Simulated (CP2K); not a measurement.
**CuOH (SMILES [Cu]O): BLYP-D3(BJ)/DZVP-MOLOPT-SR-GTH (core potential)**

What is the vertical singlet–triplet gap of CuOH at BLYP-D3(BJ)/DZVP-MOLOPT-SR-GTH (core potential)? 

Program for the calculation: CP2K 2026.2.

1 further run of the same task is left out (set aside as unsound or not needed).

## 1. The structure to begin with

CuOH has 3 atoms, charge 0, and is taken as a singlet. As SMILES, `[Cu]O`. The coordinates come from a PBE0-D4/def2-TZVP relaxation.

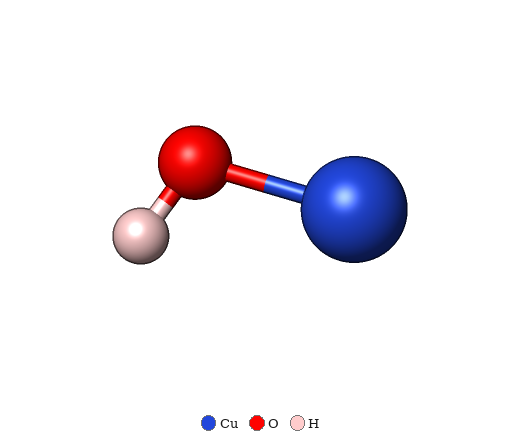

Viewed from a chosen angle; copper blue, oxygen red, hydrogen pink.

## 2. A single-point energy at BLYP-D3(BJ)/DZVP-MOLOPT-SR-GTH (core potential)

Input file qs.inp:

```
&GLOBAL
 PROJECT_NAME qs
 RUN_TYPE ENERGY
 PRINT_LEVEL MEDIUM
&END GLOBAL
&FORCE_EVAL
 METHOD Quickstep
 &DFT
  BASIS_SET_FILE_NAME BASIS_MOLOPT
  POTENTIAL_FILE_NAME GTH_POTENTIALS
  &QS
   METHOD GPW
   EPS_DEFAULT 1.0E-10
  &END QS
  &MGRID
   CUTOFF 400
   REL_CUTOFF 50
   NGRIDS 4
  &END MGRID
  &POISSON
   PERIODIC NONE
   POISSON_SOLVER MULTIPOLE
  &END POISSON
  &SCF
   SCF_GUESS ATOMIC
   EPS_SCF 1.0E-06
   MAX_SCF 50
   &OT
    MINIMIZER CG
    PRECONDITIONER FULL_ALL
   &END OT
   &OUTER_SCF
    EPS_SCF 1.0E-06
    MAX_SCF 5
   &END OUTER_SCF
  &END SCF
  &XC
   &XC_FUNCTIONAL BLYP
   &END XC_FUNCTIONAL
   &VDW_POTENTIAL
    POTENTIAL_TYPE PAIR_POTENTIAL
    &PAIR_POTENTIAL
     TYPE DFTD3(BJ)
     PARAMETER_FILE_NAME dftd3.dat
     REFERENCE_FUNCTIONAL BLYP
     R_CUTOFF 15
    &END PAIR_POTENTIAL
   &END VDW_POTENTIAL
  &END XC
  &PRINT
   &MOMENTS
    PERIODIC F
    REFERENCE COM
    MAX_MOMENT 1
   &END MOMENTS
   &MO_CUBES
    NLUMO 3
    NHOMO -1
    WRITE_CUBE F
   &END MO_CUBES
   &HIRSHFELD OFF
   &END HIRSHFELD
  &END PRINT
 &END DFT
 &SUBSYS
  &CELL
   ABC 8.9 7.9 7.9
   PERIODIC NONE
  &END CELL
  &COORD
   Cu    -1.152790     0.285260    -0.596950
   O      0.412870     0.307820     0.260030
   H      0.739920    -0.593080     0.336920
  &END COORD
  &TOPOLOGY
   &CENTER_COORDINATES
   &END CENTER_COORDINATES
  &END TOPOLOGY
  &KIND Cu
   BASIS_SET DZVP-MOLOPT-SR-GTH-q11
   POTENTIAL GTH-BLYP-q11
  &END KIND
  &KIND O
   BASIS_SET DZVP-MOLOPT-SR-GTH-q6
   POTENTIAL GTH-BLYP-q6
  &END KIND
  &KIND H
   BASIS_SET DZVP-MOLOPT-SR-GTH-q1
   POTENTIAL GTH-BLYP-q1
  &END KIND
 &END SUBSYS
&END FORCE_EVAL
```

Run with:

```sh
OMP_NUM_THREADS=1 cp2k.psmp -i qs.inp > qs.out 2>&1
```

What it wrote:

```text
CP2K| version string:                                       CP2K version 2026.2
[...]
 GLOBAL| Method name                                                        CP2K
[...]
 GLOBAL| Run type                                                         ENERGY
[...]
 DFT| Spin restricted Kohn-Sham (RKS) calculation                            RKS
 DFT| Multiplicity                                                             1
[...]
 DFT| Charge                                                                   0
[...]
 FUNCTIONAL| BECKE88:
 FUNCTIONAL| LYP:
[...]
 QS| Method:                                                                 GPW
[...]
 QS| Density cutoff [a.u.]:                                                200.0
[...]
 QS| Relative density cutoff [a.u.]:                                        25.0
[...]
                             - Atoms:                                          3
[...]
                             - Spherical basis functions:                     43
[...]
 Number of electrons:                                                         18
[...]
     1 OT CG       0.15E+00    1.6     0.27479164       -63.4038840801 -6.34E+01
[...]
    42 OT CG       0.86E-01    1.5     0.00000071       -64.4778629201 -2.10E-11
  *** SCF run converged in    42 steps ***
[...]
  Overlap energy of the core charge distribution:               0.00000016964510
  Self energy of the core charge distribution:               -107.53291547171845
  Core Hamiltonian energy:                                     34.37688156964196
  Hartree energy:                                              20.23395350769275
  Exchange-correlation energy:                                -11.55371476227487
  Dispersion energy:                                           -0.00206793310141
  Total energy:                                               -64.47786292011492
[...]
                     Mulliken Population Analysis
 #  Atom  Element  Kind  Atomic population                           Net charge
       1     Cu       1         10.694832                              0.305168
       2     O        2          6.408363                             -0.408363
       3     H        3          0.896805                              0.103195
 # Total charge                             18.000000                 -0.000000
[...]
  Dipole moment [Debye]
    X= -0.2432093E+01 Y= -0.9854960E+00 Z= -0.1458706E+01  Total=      3.0023497
[...]
 HOMO - LUMO gap [eV] :    1.662538
 ENERGY| Total FORCE_EVAL ( QS ) energy [hartree]            -64.477862920114916
[...]
```

Run time: 100 s. Hardware: 1 thread of AMD EPYC (Zen 3), shared host; peak memory 0.55 GiB.

## 3. The triplet at the same level

Input file calc.inp:

```
&FORCE_EVAL
    METHOD QS
    &DFT
        BASIS_SET_FILE_NAME BASIS_MOLOPT
        POTENTIAL_FILE_NAME GTH_POTENTIALS
        MULTIPLICITY 3
        LSD T
        &QS
            METHOD GPW
            EPS_DEFAULT 1.0E-10
        &END
        ! plane-wave cutoff in Ry
        &MGRID
            CUTOFF 400
            REL_CUTOFF 50
            NGRIDS 4
        &END
        ! isolated system
        &POISSON
            PERIODIC NONE
            POISSON_SOLVER MULTIPOLE
        &END
        &SCF
            SCF_GUESS ATOMIC
            EPS_SCF 1.0E-06
            MAX_SCF 30
            &OT
                MINIMIZER CG
                PRECONDITIONER FULL_SINGLE_INVERSE
            &END
            &OUTER_SCF
                EPS_SCF 1.0E-06
                MAX_SCF 8
            &END
        &END
        &XC
            &XC_FUNCTIONAL BLYP
            &END
            &VDW_POTENTIAL
                POTENTIAL_TYPE PAIR_POTENTIAL
                &PAIR_POTENTIAL
                    TYPE DFTD3(BJ)
                    PARAMETER_FILE_NAME dftd3.dat
                    REFERENCE_FUNCTIONAL BLYP
                    R_CUTOFF 15
                &END
            &END
        &END
        &PRINT
            &MOMENTS
                PERIODIC F
                REFERENCE COM
                MAX_MOMENT 1
            &END
            &MO_CUBES
                NLUMO 5
                NHOMO -1
                WRITE_CUBE F
            &END
            &HIRSHFELD OFF
            &END
        &END
    &END
    &SUBSYS
        ! box in angstrom
        &CELL
            ABC 8.9 7.9 7.9
            PERIODIC NONE
        &END
        &COORD
            Cu    -1.152790     0.285260    -0.596950
            O      0.412870     0.307820     0.260030
            H      0.739920    -0.593080     0.336920
        &END
        &TOPOLOGY
            &CENTER_COORDINATES
            &END
        &END
        &KIND Cu
            BASIS_SET DZVP-MOLOPT-SR-GTH-q11
            POTENTIAL GTH-BLYP-q11
        &END
        &KIND O
            BASIS_SET DZVP-MOLOPT-SR-GTH-q6
            POTENTIAL GTH-BLYP-q6
        &END
        &KIND H
            BASIS_SET DZVP-MOLOPT-SR-GTH-q1
            POTENTIAL GTH-BLYP-q1
        &END
    &END
&END

&GLOBAL
    PROJECT calc
    RUN_TYPE ENERGY
    PRINT_LEVEL MEDIUM
&END
```

Run with:

```sh
OMP_NUM_THREADS=1 cp2k.psmp calc.inp > calc.out
```

What it wrote:

```text
CP2K| version string:                                       CP2K version 2026.2
[...]
 GLOBAL| Method name                                                        CP2K
[...]
 GLOBAL| Run type                                                         ENERGY
[...]
 DFT| Spin unrestricted (spin-polarized) Kohn-Sham calculation               UKS
 DFT| Multiplicity                                                             3
[...]
 DFT| Charge                                                                   0
[...]
 FUNCTIONAL| BECKE88:
 FUNCTIONAL| LYP:
[...]
 QS| Method:                                                                 GPW
[...]
 QS| Density cutoff [a.u.]:                                                200.0
[...]
 QS| Relative density cutoff [a.u.]:                                        25.0
[...]
                             - Atoms:                                          3
[...]
                             - Spherical basis functions:                     43
[...]
 Number of electrons:                                                         10
[...]
     1 OT CG       0.80E-01    2.8     0.14429874       -62.9616528831 -6.30E+01
[...]
     3 OT CG       0.15E+00    2.9     0.00000096       -64.4264012201 -1.18E-10
  *** SCF run converged in     3 steps ***
[...]
  Overlap energy of the core charge distribution:               0.00000016964510
  Self energy of the core charge distribution:               -107.53291547171845
  Core Hamiltonian energy:                                     34.06846323070378
  Hartree energy:                                              20.48113809277920
  Exchange-correlation energy:                                -11.44101930837950
  Dispersion energy:                                           -0.00206793310141
  Total energy:                                               -64.42640122007130
[...]
                     Mulliken Population Analysis
 #  Atom  Element  Kind  Atomic population (alpha,beta) Net charge  Spin moment
       1     Cu       1         6.175507     4.624411     0.200082     1.551096
       2     O        2         3.394018     2.938321    -0.332340     0.455697
       3     H        3         0.430474     0.437267     0.132258    -0.006793
 # Total charge and spin       10.000000     8.000000    -0.000000     2.000000
[...]
  Dipole moment [Debye]
    X=  0.3245874E+00 Y= -0.1225811E+01 Z= -0.5494036E-01  Total=      1.2692472
[...]
 HOMO - LUMO gap [eV] :    1.255483
 ENERGY| Total FORCE_EVAL ( QS ) energy [hartree]            -64.426401220071298
[...]
```

Wall time 4.6 min (1 thread of AMD EPYC (Zen 3), shared host); peak memory 0.67 GiB.

## 4. Results

Level: BLYP-D3(BJ)/DZVP-MOLOPT-SR-GTH (core potential).

| quantity | value |
| --- | --- |
| singlet: total energy | -64.47786 Eh |
| singlet: dipole moment | 3.00 D |
| singlet: HOMO energy | -5.29 eV |
| singlet: LUMO energy | -3.63 eV |
| singlet: HOMO–LUMO gap | 1.66 eV |
| singlet: dispersion energy | -5.43 kJ/mol |
| triplet: total energy | -64.42640 Eh |
| triplet: dipole moment | 1.27 D |
| triplet: HOMO energy (highest over α and β) | -4.46 eV |
| triplet: dispersion energy | -5.43 kJ/mol |
| triplet: ⟨S²⟩ | 2.004 |
| vertical energy of the triplet above the singlet | 1.400 eV |

At this shape the triplet lies 1.40 eV (32 kcal/mol) above the singlet.
